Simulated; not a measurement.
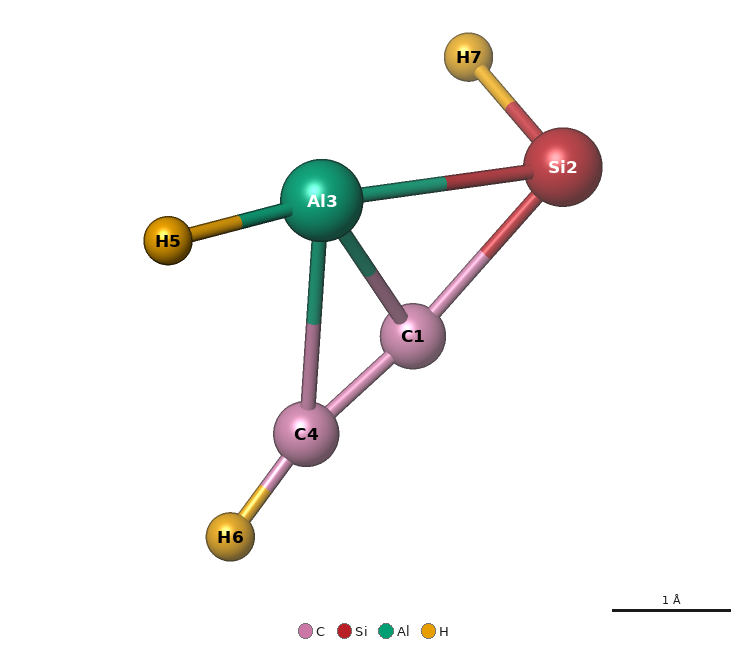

Orthographic view. Distant atoms are faded towards the background colour. Computed geometry: PBE-D4/def2-SVP optimisation. No frequency run is at hand to confirm it as a minimum.

Give the geometry as a Z-matrix, atoms in numerical order, with these reference atoms: 2 to 1; 3 to 1, 2; 4 to 1, 2, 3; 5 to 3, 1, 4; 6 to 4, 1, 2; 7 to 2, 1, 4.

```
C  
Si   1   1.934
Al   1   2.058   2    74.7
C    1   1.265   2   157.6   3   -27.2
H    3   1.596   1   125.7   4    -4.7
H    4   1.087   1   164.4   2  -150.1
H    2   1.547   1    91.6   4  -112.7
```

Cost: the run behind this (7 atoms in its input) took 30 s of wall time on 2 threads of Arm Neoverse V1. The host was shared with other jobs. The program was a development build.
